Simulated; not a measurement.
# Tetragonal PbO monolayer in a perpendicular field

Wanted: the out-of-plane response of the tetragonal PbO monolayer. A positive field points along +c.

Calculated with an electronic-structure code; plane-wave DFT, PBE-D3(BJ), built-in PAW.

### Step 1. Starting point

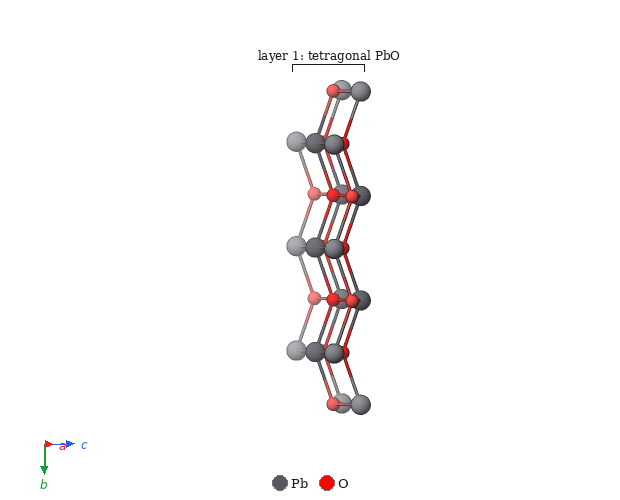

Start, viewed from the side, with the c axis across the page; lead dark grey, oxygen red. 1×2×1 cells are drawn. Some periodic images of atoms are drawn too.

The cell holds 4 atoms: 2 Pb and 2 O. Cell: a = 4.050 Å, b = 4.050 Å, c = 33.814 Å, α = 90.0°, β = 90.0°, γ = 90.0°. Vacuum lies along c.

Coordinates:

```cif
data_structure
_symmetry_space_group_name_H-M 'P 1'
_symmetry_Int_Tables_number 1
_cell_length_a 4.0500
_cell_length_b 4.0500
_cell_length_c 33.8142
_cell_angle_alpha 90.000
_cell_angle_beta 90.000
_cell_angle_gamma 90.000
_cell_volume 554.64
loop_
_atom_site_label
_atom_site_type_symbol
_atom_site_fract_x
_atom_site_fract_y
_atom_site_fract_z
_atom_site_occupancy
Pb1 Pb 0.50000 0.00000 0.47909 1
O2 O 0.00000 0.00000 0.50000 1
O3 O 0.50000 0.50000 0.50000 1
Pb4 Pb 0.00000 0.50000 0.52091 1
```

### Step 2. Relaxation

The starting cell is a guess, so the in-plane lattice and the atoms are relaxed first, with the slab cut off from its images along the normal.

Contents of input.yaml:

```yaml
crystal:
  lattice:
    - [4.05, 0.0, 0.0]
    - [0.0, 4.05, 0.0]
    - [0.0, 0.0, 33.8142135623]
  atoms:
    - { symbol: Pb, position: [0.5, 0.0, 0.4790884747] }
    - { symbol: O, position: [0.0, 0.0, 0.5] }
    - { symbol: O, position: [0.5, 0.5, 0.5] }
    - { symbol: Pb, position: [0.0, 0.5, 0.5209115253] }
  periodic: [true, true, false]
kpoints:
  mp_grid: { grid: [8, 8, 1] }
hamiltonian:
  xc: pbe
  dispersion: d3bj
scf:
  occupations: { method: fermi_dirac, width: 0.05 }
  convergence: { dr2_threshold: 1.0e-09 }
relax:
  f_tol: 0.004
  max_steps: 90
  cell: {}
output:
  write_potential: true
  write_density: true
  volumetric_format: npy
```

Started as:

```
$ dft run input.yaml --threads 2 --pin off --max-ram 3072MiB --backend cpu --events-out ev --progress --plain --runs-dir out
```

Numbers of over 12 decimals in the logs are rounded to 6 here.

Log:

```text
Warning: relax.cell: scf.convergence.dr2_threshold = 1e-9 eV is looser than the 3.07020944278e-10 eV advised for a relaxation that steers and ends on the stress (1e-10 eV for each atom of the cell: 4, times the square of relax.cell.stress_2d_tol = 0.05 N/m over 11.4 Å (the atoms' height at the walk's start and 5 Å past either face), 4.381e-2 GPa, over a crystal's default 0.05). What an SCF threshold leaves in a stress goes as its square root, and in the free energy as the threshold itself, and one threshold admits the most on a small cell: [figures from the program's tests cut] Set scf.convergence.dr2_threshold to 3.07020944278e-10 eV or tighter. [rest of the remark cut]
Engine: dft, x86_64-unknown-linux-gnu
Pseudopotentials: kind: paw
Pseudopotential: Pb, paw, valence charge 14, recommended cutoff 420 eV (normal), Pb.paw
Pseudopotential: O, paw, valence charge 6, recommended cutoff 420 eV (normal), O.paw
Functional definition: PBE
  parameter kappa = 0.804
  parameter beta = 0.066725
  exchange = pbe_x(kappa = kappa, mu = beta*pi^2/3)
  correlation = pbe_c(beta = beta)
Crystal: 4 atoms, lattice volume = 554.638 Å³
Basis set: ecut = 420 eV, 10897 PW (Γ), exchange–correlation on 60×60×480 points (8 copies of the dense FFT grid, shifted against one another)
Bands: 24, of which v1, the nominal top of the filled ones, is band 20 counted from 1 (19 counted from 0)
Symmetry: 16 space group operations
Space group: P4/nmm (ITA 129), of the structure as read, at distance tolerance 8.2e-5 Å
k-points: 15 of 64
Non-local potential: Pb, projectors of the file, l = 0: 2, l = 1: 2, l = 2: 2, l = 3: 2
Non-local potential: O, projectors of the file, l = 0: 2, l = 1: 2, l = 2: 1
PAW form: soft (Blöchl's): semilocal exchange-correlation on the pseudo side does not see the compensation charge
PAW one-centre angular grid: Pb, 590 points (default); XC on 64 Gauss nodes
PAW one-centre angular grid: O, 110 points (default); XC on 64 Gauss nodes
Initial density: superposition of atomic densities (neutral atoms: chi_scale 0, normalization atom), corrected by the library's trained network
Initial wavefunctions: pseudopotential atomic-orbital guess
Functional: x = pbe(κ = 0.804, μ = 0.219515), c = pbe(β = 0.066725)
SCF iter   1: F=—  HF=-24944.185830 eV  |F-HF|=—  |Δ(HF+E_count)|=         —  Δρ=2.34e-3  dr2=1.39e-2  ethr=1.77e-3  ⟨swp⟩=12.5  Hψ=2936  notcnv=0
preconditioner: auto → Resta (q_TF=auto, 1.760 Å⁻¹)  ε∞=1.4  [insulator: Δε(μ)=1.541 eV  Ē_g=15.561 eV  σ=0.050 eV  W_gap=1.00  n_scr=54 (ndim 8)  ℏωp=10.0 eV  f_vac=0.831  D(μ)=0.00/eV (n_scr^D=0)  ε∞_Penn≈1.4  vacuum switching on, ρ_ref=1.8e-2 e/Å³]
SCF iter   2: F=—  HF=-24944.191558 eV  |F-HF|=—  |Δ(HF+E_count)|=   5.73e-3  Δρ=1.12e-3  dr2=3.82e-3  ethr=3.47e-5  ⟨swp⟩=4.1  Hψ=1158  notcnv=0
SCF iter   3: F=—  HF=-24944.194793 eV  |F-HF|=—  |Δ(HF+E_count)|=   3.24e-3  Δρ=9.52e-4  dr2=4.89e-3  ethr=9.54e-6  ⟨swp⟩=3.4  Hψ=890  notcnv=0
SCF iter   4: F=—  HF=-24944.193976 eV  |F-HF|=—  |Δ(HF+E_count)|=   8.17e-4  Δρ=8.20e-5  dr2=3.51e-5  ethr=9.54e-6  ⟨swp⟩=3.4  Hψ=730  notcnv=0
SCF iter   5: F=—  HF=-24944.193951 eV  |F-HF|=—  |Δ(HF+E_count)|=   2.47e-5  Δρ=3.00e-5  dr2=3.50e-6  ethr=8.78e-8  ⟨swp⟩=3.9  Hψ=1017  notcnv=0
SCF iter   6: F=—  HF=-24944.194004 eV  |F-HF|=—  |Δ(HF+E_count)|=   5.32e-5  Δρ=9.09e-6  dr2=5.68e-7  ethr=8.75e-9  ⟨swp⟩=2.7  Hψ=762  notcnv=0
SCF iter   7: F=—  HF=-24944.194004 eV  |F-HF|=—  |Δ(HF+E_count)|=   1.22e-9  Δρ=1.61e-6  dr2=1.22e-8  ethr=1.42e-9  ⟨swp⟩=3.1  Hψ=842  notcnv=0
SCF iter   8: F=—  HF=-24944.194005 eV  |F-HF|=—  |Δ(HF+E_count)|=   4.87e-8  Δρ=4.87e-7  dr2=1.67e-9  ethr=3.04e-11  ⟨swp⟩=3.8  Hψ=934  notcnv=0
SCF iter   9: F=-24944.194005 eV  HF=-24944.194005 eV  |F-HF|=3.64e-11  |Δ(HF+E_count)|=  2.95e-10  Δρ=8.39e-8  dr2=2.21e-11  ethr=2.50e-12  ⟨swp⟩=12.4  Hψ=3086  notcnv=0
SCF 1 converged in 9 iterations: F = -24944.194005 eV  dr2 = 2.21e-11
  greatest PAW one-centre occupation: 0.987 electrons in one spin orbital (limit 2), on the Pb atom at site 3 (counted from 0), in its partial waves of l = 2
relax step   1: F+E_penalty+E_count = -24944.19400450 eV  Δ(F+E_penalty+E_count) = +0.000e0 eV  max|allowed force component| = 6.613e0 eV/Å  Δτ_max = 0.0000 Å  P = +21.281 N/m  Ω = 554.638 Å³  fix = [c, alpha, beta]  reactions: c +0.000 N/m  (9 SCF iters, accepted)
Crystal: 4 atoms, lattice volume = 564.861 Å³
Basis set: ecut = 420 eV, 11049 PW (Γ), exchange–correlation on 60×60×480 points (8 copies of the dense FFT grid, shifted against one another)
Initial density: handed on by an earlier stage of this run
Initial wavefunctions: those handed on with the density
iter 1 solved again at ethr=2.56e-4 eV; its pass at ethr=3.10e-3 eV (dr2=1.02e-1 eV) is discarded
SCF iter   1: F=—  HF=-24946.546835 eV  |F-HF|=—  |Δ(HF+E_count)|=         —  Δρ=5.27e-3  dr2=1.03e-1  ethr=2.56e-4  ⟨swp⟩=2.5  Hψ=3028  notcnv=0
preconditioner: auto → Resta (q_TF=auto, 1.755 Å⁻¹)  ε∞=1.4  [insulator: Δε(μ)=1.735 eV  Ē_g=15.097 eV  σ=0.050 eV  W_gap=1.00  n_scr=54 (ndim 8)  ℏωp=9.9 eV  f_vac=0.823  D(μ)=0.00/eV (n_scr^D=0)  ε∞_Penn≈1.4  vacuum switching on, ρ_ref=1.7e-2 e/Å³]
SCF iter   2: F=—  HF=-24946.532973 eV  |F-HF|=—  |Δ(HF+E_count)|=   1.39e-2  Δρ=2.07e-3  dr2=2.84e-2  ethr=2.56e-4  ⟨swp⟩=3.7  Hψ=771  notcnv=0
SCF iter   3: F=—  HF=-24946.532917 eV  |F-HF|=—  |Δ(HF+E_count)|=   5.56e-5  Δρ=2.09e-3  dr2=1.95e-2  ethr=7.10e-5  ⟨swp⟩=3.9  Hψ=817  notcnv=0
SCF iter   4: F=—  HF=-24946.530469 eV  |F-HF|=—  |Δ(HF+E_count)|=   2.45e-3  Δρ=3.19e-4  dr2=2.50e-4  ethr=4.87e-5  ⟨swp⟩=3.0  Hψ=739  notcnv=0
SCF iter   5: F=—  HF=-24946.530600 eV  |F-HF|=—  |Δ(HF+E_count)|=   1.31e-4  Δρ=6.38e-5  dr2=1.94e-5  ethr=6.26e-7  ⟨swp⟩=3.3  Hψ=892  notcnv=0
SCF iter   6: F=—  HF=-24946.530544 eV  |F-HF|=—  |Δ(HF+E_count)|=   5.60e-5  Δρ=1.68e-5  dr2=8.80e-7  ethr=4.84e-8  ⟨swp⟩=3.2  Hψ=759  notcnv=0
SCF iter   7: F=—  HF=-24946.530594 eV  |F-HF|=—  |Δ(HF+E_count)|=   4.97e-5  Δρ=4.14e-6  dr2=9.11e-8  ethr=2.20e-9  ⟨swp⟩=3.4  Hψ=911  notcnv=0
SCF iter   8: F=—  HF=-24946.530594 eV  |F-HF|=—  |Δ(HF+E_count)|=   3.36e-8  Δρ=8.00e-7  dr2=2.07e-9  ethr=2.28e-10  ⟨swp⟩=2.6  Hψ=694  notcnv=0
SCF iter   9: F=-24946.530594 eV  HF=-24946.530594 eV  |F-HF|=3.64e-12  |Δ(HF+E_count)|=   1.38e-9  Δρ=1.22e-7  dr2=4.39e-11  ethr=2.50e-12  ⟨swp⟩=12.4  Hψ=3192  notcnv=0
SCF 2 converged in 9 iterations: F = -24946.530594 eV  dr2 = 4.39e-11
  greatest PAW one-centre occupation: 0.985 electrons in one spin orbital (limit 2), on the Pb atom at site 3 (counted from 0), in its partial waves of l = 2
[...]
SCF iter   8: F=—  HF=-24947.517740 eV  |F-HF|=—  |Δ(HF+E_count)|=   3.62e-8  Δρ=6.98e-7  dr2=1.55e-9  ethr=1.44e-10  ⟨swp⟩=2.7  Hψ=742  notcnv=0
SCF iter   9: F=-24947.517740 eV  HF=-24947.517740 eV  |F-HF|=4.37e-11  |Δ(HF+E_count)|=   2.64e-9  Δρ=8.69e-8  dr2=3.29e-11  ethr=2.50e-12  ⟨swp⟩=11.1  Hψ=2909  notcnv=0
SCF 3 converged in 9 iterations: F = -24947.517740 eV  dr2 = 3.29e-11
  greatest PAW one-centre occupation: 0.984 electrons in one spin orbital (limit 2), on the Pb atom at site 3 (counted from 0), in its partial waves of l = 2
relax step   3: F+E_penalty+E_count = -24947.51773967 eV  Δ(F+E_penalty+E_count) = -9.871e-1 eV  max|allowed force component| = 1.199e0 eV/Å  Δτ_max = 0.1946 Å  P = +1.239 N/m  Ω = 563.355 Å³  energy of the carried Pulay correction = -2.189e-3 eV  fix = [c, alpha, beta]  reactions: c +0.000 N/m  (9 SCF iters, accepted)
[...]
relax step   4: F+E_penalty+E_count = -24947.62788413 eV  Δ(F+E_penalty+E_count) = -1.101e-1 eV  max|allowed force component| = 3.909e-1 eV/Å  Δτ_max = 0.1376 Å  P = -0.479 N/m  Ω = 542.945 Å³  energy of the carried Pulay correction = +2.990e-3 eV  fix = [c, alpha, beta]  reactions: c +0.000 N/m  (9 SCF iters, accepted)
[...]
relax step   5: F+E_penalty+E_count = -24947.63646867 eV  Δ(F+E_penalty+E_count) = -8.585e-3 eV  max|allowed force component| = 1.362e-2 eV/Å  Δτ_max = 0.0328 Å  P = -0.127 N/m  Ω = 547.502 Å³  energy of the carried Pulay correction = +1.817e-3 eV  fix = [c, alpha, beta]  reactions: c +0.000 N/m  (8 SCF iters, accepted)
[...]
relax step   6: F+E_penalty+E_count = -24947.63739827 eV  Δ(F+E_penalty+E_count) = -9.296e-4 eV  max|allowed force component| = 3.226e-3 eV/Å  Δτ_max = 0.0041 Å  P = -0.040 N/m  Ω = 545.351 Å³  energy of the carried Pulay correction = +2.370e-3 eV  fix = [c, alpha, beta]  reactions: c +0.000 N/m  (7 SCF iters, accepted)
[...]
relax step   7: F+E_penalty+E_count = -24947.63509399 eV  Δ(F+E_penalty+E_count) = +2.304e-3 eV  max|allowed force component| = 3.346e-3 eV/Å  Δτ_max = 0.0000 Å  P = -0.057 N/m  Ω = 545.351 Å³  fix = [c, alpha, beta]  reactions: c +0.000 N/m  stress off target by 5.74e-2 N/m on what of the cell is left free  SCF on the basis re-selected at this cell (its energy is not comparable with the rows above)  (5 SCF iters)
[...]
relax step   8: F+E_penalty+E_count = -24947.63536700 eV  Δ(F+E_penalty+E_count) = -2.730e-4 eV  max|allowed force component| = 1.736e-3 eV/Å  Δτ_max = 0.0008 Å  P = -0.007 N/m  Ω = 544.540 Å³  energy of the carried Pulay correction = +2.262e-4 eV  fix = [c, alpha, beta]  reactions: c +0.000 N/m  (6 SCF iters, accepted)
iter 1 solved again at ethr=4.19e-7 eV; its pass at ethr=3.10e-3 eV (dr2=1.68e-4 eV) is discarded
SCF iter   1: F=—  HF=-24947.635156 eV  |F-HF|=—  |Δ(HF+E_count)|=         —  Δρ=3.75e-6  dr2=2.38e-8  ethr=4.19e-7  ⟨swp⟩=5.2  Hψ=3840  notcnv=0
eigensolver tolerance schedule: the retry pair's looser diagonalisation over-reported the residual by 7045.54 of it (diagonalisation noise at 19.77 of the residual, at the tolerance the schedule requests for it); recorded, not acted on — ethr = c·dr2/N_el stays at c = 1.0e-1
preconditioner: auto → Resta (q_TF=auto, 1.766 Å⁻¹)  ε∞=1.5  [insulator: Δε(μ)=2.593 eV  Ē_g=14.665 eV  σ=0.050 eV  W_gap=1.00  n_scr=54 (ndim 8)  ℏωp=10.1 eV  f_vac=0.807  D(μ)=0.00/eV (n_scr^D=0)  ε∞_Penn≈1.5  vacuum switching on, ρ_ref=1.6e-2 e/Å³]
SCF iter   2: F=—  HF=-24947.635163 eV  |F-HF|=—  |Δ(HF+E_count)|=   6.76e-6  Δρ=2.92e-6  dr2=5.27e-8  ethr=5.94e-11  ⟨swp⟩=5.7  Hψ=1374  notcnv=0
SCF iter   3: F=—  HF=-24947.635163 eV  |F-HF|=—  |Δ(HF+E_count)|=   7.20e-9  Δρ=1.14e-6  dr2=1.14e-9  ethr=5.94e-11  ⟨swp⟩=2.5  Hψ=569  notcnv=0
SCF iter   4: F=-24947.635163 eV  HF=-24947.635163 eV  |F-HF|=5.75e-10  |Δ(HF+E_count)|=   3.17e-9  Δρ=3.10e-7  dr2=5.94e-10  ethr=2.50e-12  ⟨swp⟩=16.9  Hψ=3337  notcnv=0
SCF 9 converged in 4 iterations: F = -24947.635163 eV  dr2 = 5.94e-10
relax step   9: F+E_penalty+E_count = -24947.63516290 eV  Δ(F+E_penalty+E_count) = +2.041e-4 eV  max|allowed force component| = 1.713e-3 eV/Å  Δτ_max = 0.0000 Å  P = -0.009 N/m  Ω = 544.540 Å³  fix = [c, alpha, beta]  reactions: c +0.000 N/m  stress off target by 8.86e-3 N/m on what of the cell is left free  SCF on the basis re-selected at this cell (its energy is not comparable with the rows above)  (4 SCF iters)
basis re-selected at this cell: Δ(F+E_penalty+E_count) = +2.041e-4 eV, ΔP = -0.002 N/m vs the last step (what re-selecting the basis moved, of the pressure what is left beyond the Pulay correction that the steps carried, after the strain that the cell walked since its last selection, with what the two solves' SCF thresholds leave and, on support functions, any second-order correction that the steps lacked; it is no m [...]
WARN: The output density's exchange-correlation potential varies sharply where the density is thin. Do not read a vacuum level from v_tot or v_xc, or from such a field of the output density. On a cell that repeats whose density bears no net charge and no dipole along the vacuum's axis use v_es (v_loc + v_h of the components); under efield.dipole_correction with no amplitude use v_es + v_field, which holds any externa [...]
SCF converged after 4 iterations
Free energy (F): -24947.635163 eV
Harris-Foulkes:  -24947.635163 eV  (|F-HF|=5.75e-10)
Internal energy: -24947.635163 eV  (E = F + TS)
E sigma→0 (E₀):  -24947.635163 eV
Fermi energy:    -3.235999 eV
--- Per-component energies (eV) ---
  E_band       = -603.138930
  E_kinetic    = 925.928276
  E_local      = -67518.352558  (includes V_loc(G=0)·N_el)
  E_nonlocal   = 797.929856
  E_hartree    = 33192.544144
  E_xc         = -587.888614
  E_vxc        = -451.498415  (∫ρ·V_xc dr)
  E_paw        = -21128.331827  (= ΣΔE_a)
  E_vpaw       = -742.239321  (= ΣTr[D̂ρ^β])
  E_aug_tail   = 0.004866  (compensation charges beyond the density's cutoff)
  E_ewald      = 29371.079845
  E_disp       = -0.549152  (pairwise vdW)
  E_smearing   = -0.000000  (= −TS)
  E_closure    = -0.000000  (closes the sum)
  Σ components = -24947.635163   (vs F -24947.635163, Δ=0.00e0)
--- Forces (eV/Å), atoms counted from 1 ---
  atom   1  Pb     0.00000000     0.00000000    -0.00171311
  atom   2  O      0.00000000     0.00000000    -0.00000000
  atom   3  O      0.00000000     0.00000000     0.00000000
  atom   4  Pb     0.00000000     0.00000000     0.00171311
  max |Σ_I F_I| component: 0.00e0 eV/Å
--- 2D stress c σ (N/m, compression-positive) ---
       -0.008864       0.000000       0.000000
        0.000000      -0.008864       0.000000
        0.000000       0.000000       0.000000
  P = ½ c Tr σ = -0.0089 N/m
--- Band table (eV; the first three rows and the last of 15) ---
  k-point 0: bands = [... 16 lower, -5.6523, -5.5661, -5.5661, -4.5717, -1.9788 (-1.9788°), -1.9548 (-1.9548°), -0.0236, 0.0271]
  k-point 1: bands = [... 16 lower, -5.9139, -5.6692, -5.5313, -4.5837, -1.6816 (-1.6816°), -1.6612 (-1.6612°), 0.1370, 0.1480]
  k-point 2: bands = [... 16 lower, -6.2176, -5.9575, -5.6645, -4.6534, -1.0874 (-1.0874°), -0.9893 (-0.9893°), -0.5179, 0.6015]
  k-point 14: bands = [... 16 lower, -5.8419, -5.8419, -4.9555, -4.9555, -1.3664, -1.3664, 0.6482, 0.6482]
  ° read free of the cell's end (the report's vacuum.weakly_bound_levels)
--- Relaxed structure (7 steps of the walk, 7 accepted, 2 SCFs on fresh bases) ---
  F+E_penalty+E_count = -24947.63516290 eV   max|allowed force component| = 1.713e-3 eV/Å   (the final SCF, on the basis selected at the relaxed cell)
  cell:  # Å, volume = 544.5403 Å³
    - [4.012965, 0, 0.0]
    - [0, 4.012965, 0.0]
    - [0.0, 0.0, 33.8142135623]
  atoms:
    - { symbol: Pb, position: [0.5, 0, 0.464322] }
    - { symbol: O, position: [0, 0, 0.5] }
    - { symbol: O, position: [0.5, 0.5, 0.5] }
    - { symbol: Pb, position: [0, 0.5, 0.535678] }
```

Run time: 50 s. Hardware: 2 threads of AMD EPYC 7B13 (Zen 3), shared host; peak memory 0.79 GiB; 97 s of CPU time.

Relaxation path:

```tsv
step	energy less that of the first step (eV)	largest force component (eV/Å)	volume (Å³)
1	0.0000	6.6134	554.64
2	-2.3366	3.8812	564.86
3	-3.3237	1.1985	563.35
4	-3.4339	0.3909	542.94
5	-3.4425	0.0136	547.50
6	-3.4434	0.0032	545.35
7*	-3.4411	0.0033	545.35
8	-3.4414	0.0017	544.54
9*	-3.4412	0.0017	544.54
```

Relaxation steps marked * repeat the geometry before them on a plane-wave basis chosen anew for their cell, so energy and pressure can jump there.

Forces are held to the 16 operations that the run works with; a distortion that breaks them can't arise in this run.

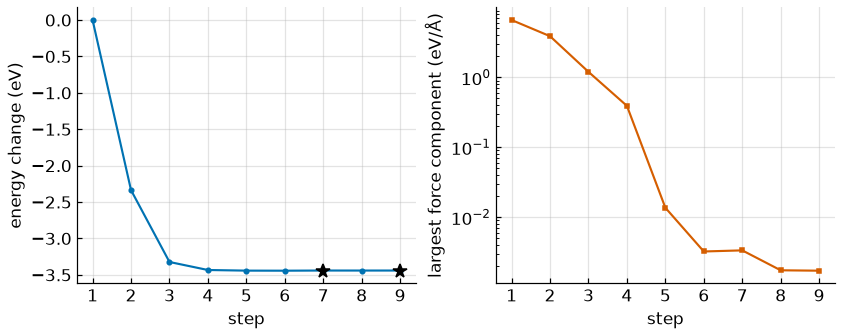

Energy and largest force along the relaxation. Stars mark steps on a basis chosen anew.

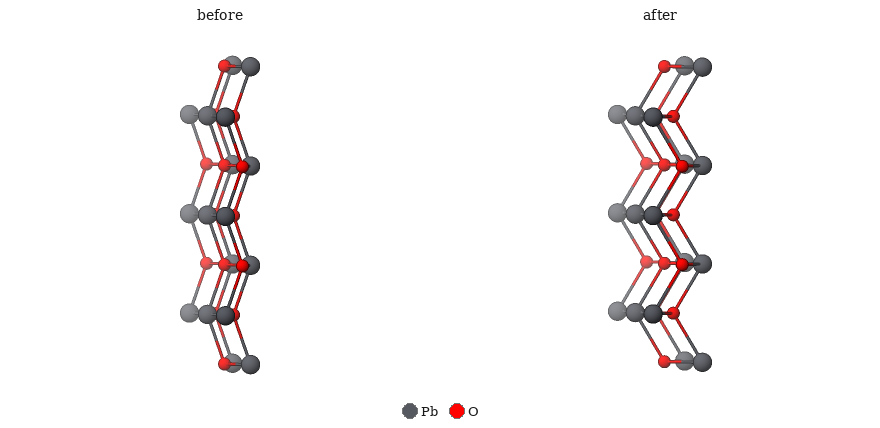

The structure before and after the relaxation, drawn at the same scale.

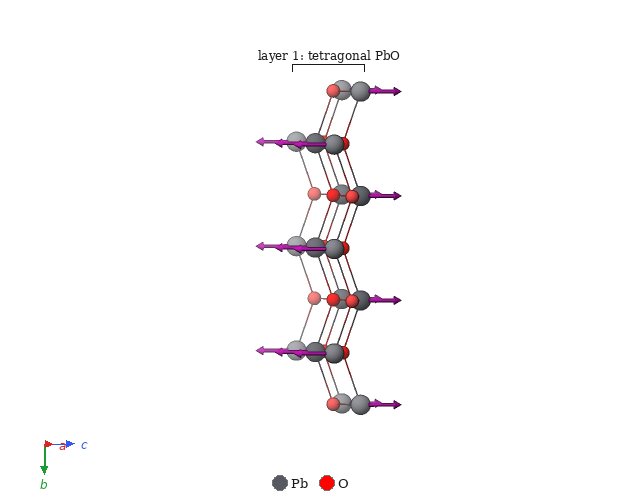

Displacements in the relaxation, exaggerated, measured against the changing cell; the longest in the cell stands for 0.50 Å. 1×2×1 cells are drawn. Some periodic images of atoms are drawn too.

```tsv
cell as run	before	after	change
a (Å)	4.050	4.013	-0.9 %
b (Å)	4.050	4.013	-0.9 %
```

The atoms that moved most (Å, along periodic axes as changes of fractional coordinates times the final cell, across vacuum about the mean position):

```tsv
atom	dx	dy	dz	length
Pb4	0.000	0.000	0.499	0.499
Pb1	0.000	0.000	-0.499	0.499
```

Final coordinates:

```xyz
4
Lattice="4.0130 0.0000 0.0000 0.0000 4.0130 0.0000 0.0000 0.0000 33.8142" Properties=species:S:1:pos:R:3
Pb    2.0065    0.0000   15.7007
O     0.0000    0.0000   16.9071
O     2.0065    2.0065   16.9071
Pb    0.0000    2.0065   18.1135
```

Numbers from this step:

```yaml
gap_on_the_k_mesh: 2.593 eV
```

The lattice constant a goes from 4.050 to 4.013 Å.

(Part 1 of 4 ends here.)

[Logs are printed without paths, hosts, clocks, repeated set-up lines and the standing remarks that a program may print on its own settings, such as how far it seeks lower states.]

[Hosts, paths, dates, database ids (printed as entryN), source tags and the programs' standing remarks are cut or masked in the printed files.]

[Maps of the electrostatic potential energy from the program leave out the sawtooth potential of an applied field or a dipole correction, so their vacuum need not be flat; planar profiles and work functions include it.]
